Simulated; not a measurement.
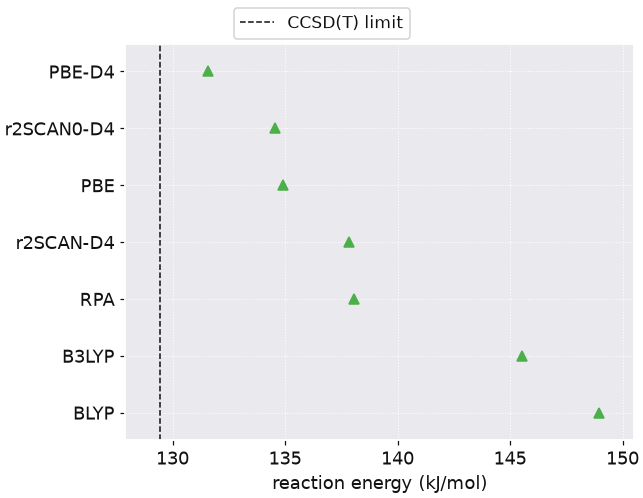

Electronic reaction energy of BSiH₃ClF (FB[SiH2]Cl) + CH₄ (C) → CH₆BClSi (CB[SiH2]Cl) + HF (F) (SMILES in brackets) at several levels (functionals in def2-TZVPP unless a basis is named), isolated molecules at PBE0-D4 triple-zeta geometries, minima by their frequencies, no zero-point or thermal terms. The line is frozen-core CCSD(T) at the basis limit (MP2 extrapolated from triple and quadruple zeta, plus CCSD(T) less MP2 in a smaller set). RPA holds a correlation term that converges slowly with the basis, so part of the distance to the limit is basis error. No dispersion term is added to PBE, B3LYP and BLYP. The limit lies 4.7 kJ/mol from CCSD(T)/def2-TZVPP, so the line itself is uncertain by a part of that.

### What range do the values span, the line included?

From 129.5 kJ/mol (CCSD(T) limit) to 149.0 kJ/mol (BLYP).

### Which level comes closest to the line (CCSD(T) limit), and which misses most?

Closest PBE-D4 (131.6 kJ/mol), against 129.5 kJ/mol; farthest BLYP (149.0 kJ/mol).

Note: one conformer of each flexible molecule.
